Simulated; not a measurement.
# Calculations on C$_{2}$H$_{9}$NOSi

Part 1: Relaxation

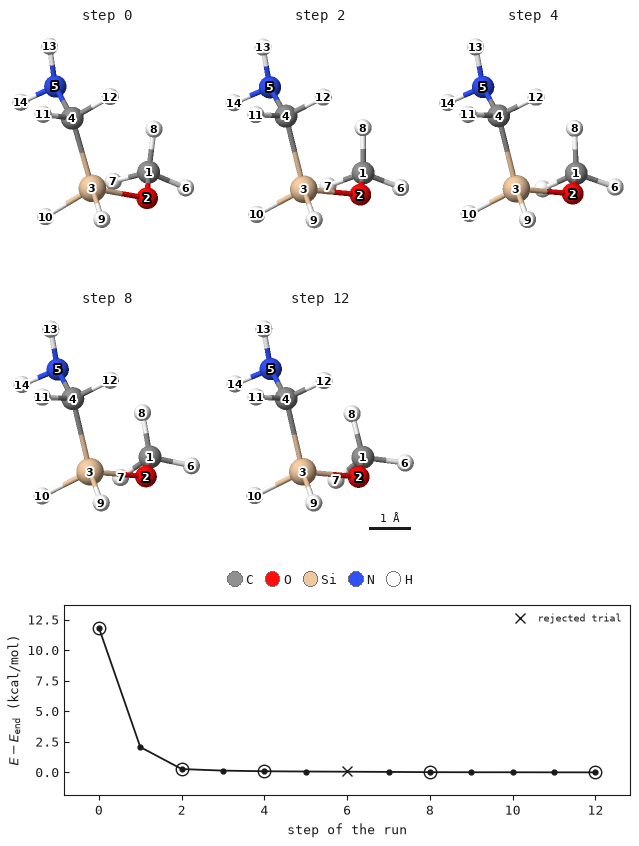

Frames of a relaxation of C$_{2}$H$_{9}$NOSi, marked on the history of the run. Style: ball-and-stick. Shown from a free direction.

The run was meant to prepare an end point of a later path (torsion) calculation, from a guessed geometry; whether the relaxed structure still is that end point isn't judged here.

Theory: RKS r2SCAN-D4/def2-SVP. Set-up: no spin polarisation; force threshold 0.015 eV/Å; at most 40 steps.

What happens along the run?

Answer. The energy falls by 11.8 kcal/mol in 11 accepted moves (12 points after the start). Largest force component: 4.3 eV/Å at the start, 0.01 eV/Å at the end. The line search rejected the trial step at point 6 of the run, counted from 0. The atom that moves furthest after the best rigid fit is H7 (0.48 Å). Largest moves by element: H 0.48 Å, C 0.13 Å, O 0.11 Å, N 0.08 Å, Si 0.07 Å. Near-neighbour distances that change, for instance: C4–H11 1.037 → 1.116 Å, C1–H6 1.157 → 1.101 Å, Si3–C4 1.833 → 1.887 Å, C1–O2 1.360 → 1.414 Å. Among the angles between lasting bonds that change: C1–O2–Si3 116.5° → 123.9°, O2–Si3–C4 118.4° → 112.1°, N5–C4–H11 110.1° → 115.6°. From step 0 to 2: H8 moves most (0.16 Å), energy −11.6 kcal/mol. From step 2 to 4: H7 moves most (0.09 Å), energy −0.18 kcal/mol. From step 4 to 8: H7 moves most (0.17 Å), energy −0.07 kcal/mol. From step 8 to 12: H7 moves most (0.09 Å), energy −0.02 kcal/mol.

```
step  E − E(0), kcal/mol  largest force component, eV/Å      note
   0                0.00                         4.3055          
   1               -9.76                         1.4715          
   2              -11.56                         0.2099          
   3              -11.69                         0.1333          
   4              -11.74                         0.0947          
   5              -11.76                         0.0800          
   6              -11.71                         0.1033  rejected
   7              -11.80                         0.0230          
   8              -11.82                         0.0199          
   9              -11.82                         0.0231          
  10              -11.83                         0.0555          
  11              -11.83                         0.0163          
  12              -11.83                         0.0101
```

Part 2: Relaxation

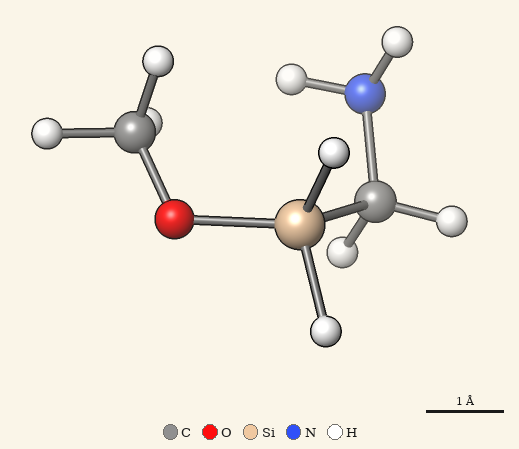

This is the input geometry for a relaxation of C2H9NOSi. The picture is a ball-and-stick view, seen from a free direction.

The run was meant to prepare an end point of a later path (torsion) calculation, from a guessed geometry; whether the relaxed structure still is that end point isn't judged here.

These are results of an electronic-structure code, RKS r2SCAN-D4/def2-SVP, not measurements.

Input file:
```yaml
crystal:
  periodic: [false, false, false]
  atoms:
    - { symbol: C, position_ang: [-1.0502, 1.6205, 0.52] }
    - { symbol: O, position_ang: [-0.134, 1.1225, 1.3926] }
    - { symbol: Si, position_ang: [0.9899, 0.089, 0.7693] }
    - { symbol: C, position_ang: [0.404, -1.3783, -0.1592] }
    - { symbol: "N", position_ang: [-0.3131, -1.0154, -1.439] }
    - { symbol: H, position_ang: [-1.6624, 2.447, 1.0494] }
    - { symbol: H, position_ang: [-0.6075, 2.1474, -0.3572] }
    - { symbol: H, position_ang: [-1.7704, 0.9131, 0.1808] }
    - { symbol: H, position_ang: [1.8549, -0.3858, 1.9553] }
    - { symbol: H, position_ang: [1.9207, 0.8592, -0.0961] }
    - { symbol: H, position_ang: [1.1265, -2.0979, -0.3468] }
    - { symbol: H, position_ang: [-0.3842, -1.893, 0.4925] }
    - { symbol: H, position_ang: [0.30932, -0.61415, -2.13035] }
    - { symbol: H, position_ang: [-1.00483, -0.35062, -1.20632] }
basis:
  gaussian: { orbitals: def2-SVP }
hamiltonian:
  xc: r2scan
  dispersion: d4
relax:
  f_tol: 0.015
  max_steps: 40
```

Command:
```bash
dft run input.yaml --threads 2 --pin off --max-ram 3072MiB --backend cpu --events-out ev --progress --plain --runs-dir out
```

Question: Predict the outcome.

Answer: After 31 accepted moves (34 points after the start) the energy has fallen by 59.2 kJ/mol. Largest force component: 4 eV/Å at the start, 0.01 eV/Å at the end. The line search rejected the trial steps at points 13, 24, 31 of the run, counted from 0. The forces were under the threshold at step 30 (counted from 0), but the run went on from there. The atom that moves furthest after the best rigid fit is H8 (1.43 Å). Largest moves by element: H 1.43 Å, O 1.22 Å, N 0.62 Å, C 0.51 Å, Si 0.33 Å. Some distances before and after: C4–H11 1.037 → 1.105 Å, Si3–C4 1.833 → 1.884 Å, C1–H6 1.157 → 1.107 Å, C1–O2 1.360 → 1.408 Å. Among the angles between lasting bonds that change: O2–Si3–C4 118.4° → 103.5°, C1–O2–Si3 116.5° → 124.2°, C4–Si3–H9 108.8° → 114.7°. Among other motions, groups turn about O2–Si3 by about 120°, C1–O2 by about 110°. Cost: 2.7 min on 2 threads of Arm Neoverse V1, on a shared host, peak memory 0.18 GiB.

The structure at the end:

```xyz
14

C    -1.1026    2.0670    0.7553
O    -0.7868    0.7329    0.4341
Si    0.7490    0.0780    0.5435
C     0.5547   -1.6285   -0.2297
N    -0.0800   -1.5821   -1.5560
H    -0.9463    2.2813    1.8299
H    -0.4989    2.7879    0.1703
H    -2.1650    2.2446    0.5244
H     1.2217    0.0719    1.9684
H     1.6991    0.9168   -0.2633
H     1.5281   -2.1453   -0.3048
H    -0.0567   -2.2644    0.4367
H     0.5094   -1.0509   -2.1998
H    -0.9469   -1.0455   -1.4840
```

After the run, drawn alike:

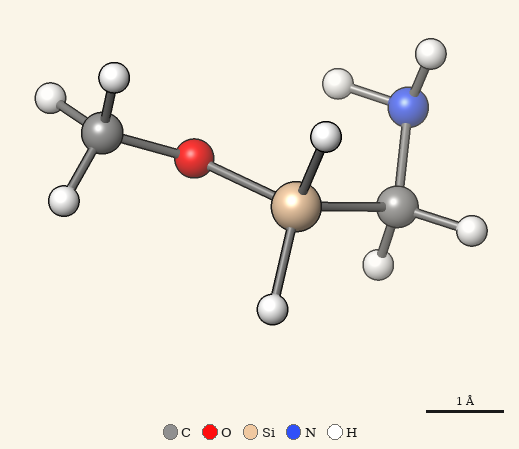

Part 3: Path

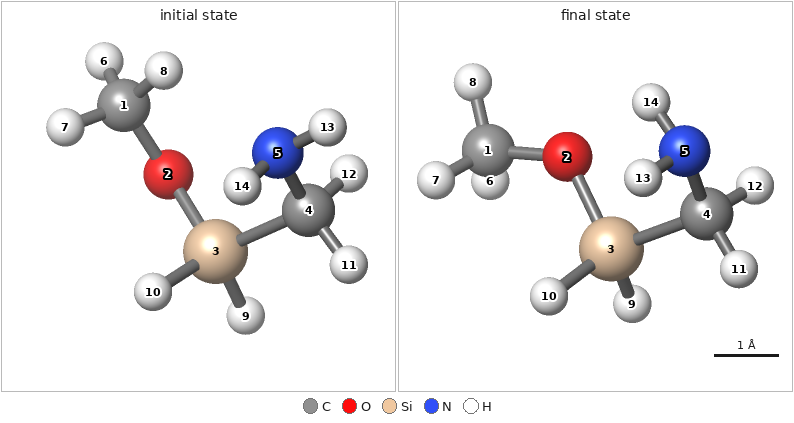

The two relaxed end points of a path for C₂H₉NOSi. Style: ball-and-stick. Shown from a free direction.

Method: RKS r2SCAN-D4/def2-SVP.

Settings: 9 movable images; climbing image; force threshold 0.05 eV/Å; iteration limit 33.

Start:
```xyz
14

C    -1.0834    1.7409    0.5125
O    -0.1647    1.0396    1.3274
Si    1.0477    0.0671    0.7354
C     0.3699   -1.4576   -0.1464
N    -0.3350   -1.0602   -1.3675
H    -1.8259    2.2266    1.1649
H    -0.5781    2.5300   -0.0770
H    -1.6026    1.0661   -0.1897
H     1.8638   -0.3411    1.9128
H     1.8968    0.8285   -0.2448
H     1.1811   -2.2115   -0.2813
H    -0.3540   -1.9208    0.5496
H    -0.7528   -1.8701   -1.8269
H     0.3241   -0.6666   -2.0401
```

End:
```xyz
14

C    -1.0620    2.0128    0.5818
O    -0.7622    0.6584    0.3400
Si    0.7597   -0.0137    0.5187
C     0.5529   -1.7564   -0.1656
N    -0.0524   -1.7719   -1.5062
H    -0.9251    2.2826    1.6465
H    -0.4339    2.6913   -0.0277
H    -2.1161    2.1943    0.3181
H     1.2017    0.0501    1.9520
H     1.7409    0.7650   -0.3109
H     1.5188   -2.2918   -0.1911
H    -0.0832   -2.3455    0.5203
H     0.5595   -1.2859   -2.1644
H    -0.9115   -1.2187   -1.4825
```

What barrier does the band find between them, and by what path?

Answer. The barrier is about 3.94 kcal/mol in both directions, with image 4 at the top; the ends have nearly the same energy. The motion is a rotation about the C4–N5 bond by about 115°, with a turn of about 120° about C1–O2, with a turn of about 110° about O2–Si3. No bond forms or breaks between the ends. Among the angles between lasting bonds that change up to the highest image: Si3–C4–N5 110.1° → 115.9°, N5–C4–H11 115.6° → 110.3°. The band converged in 12 iterations. The largest component of the band force went from 15 to 0.022 eV/Å. The climbing image converged on the top of the path. Its vibrational analysis gives one imaginary mode (267i cm⁻¹), as a transition state must have.

Energies of the converged images:

```json
{"image": "0", "path (Å)": "0.00", "E (kcal/mol)": "0.00"}
{"image": "1", "path (Å)": "0.47", "E (kcal/mol)": "0.18"}
{"image": "2", "path (Å)": "0.94", "E (kcal/mol)": "1.33"}
{"image": "3", "path (Å)": "1.41", "E (kcal/mol)": "3.11"}
{"image": "4", "path (Å)": "1.88", "E (kcal/mol)": "3.94"}
{"image": "5", "path (Å)": "2.63", "E (kcal/mol)": "2.77"}
{"image": "6", "path (Å)": "3.38", "E (kcal/mol)": "2.17"}
{"image": "7", "path (Å)": "4.13", "E (kcal/mol)": "1.90"}
{"image": "8", "path (Å)": "4.89", "E (kcal/mol)": "1.48"}
{"image": "9", "path (Å)": "5.64", "E (kcal/mol)": "0.50"}
{"image": "10", "path (Å)": "6.39", "E (kcal/mol)": "0.04"}
```

The geometry at the top of the path:

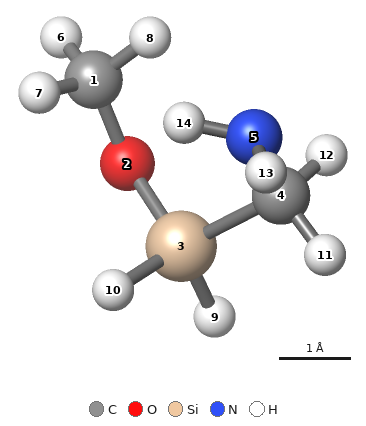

The run took 8.3 min on 2 threads of Arm Neoverse V1, on a shared host, peak memory 0.18 GiB.
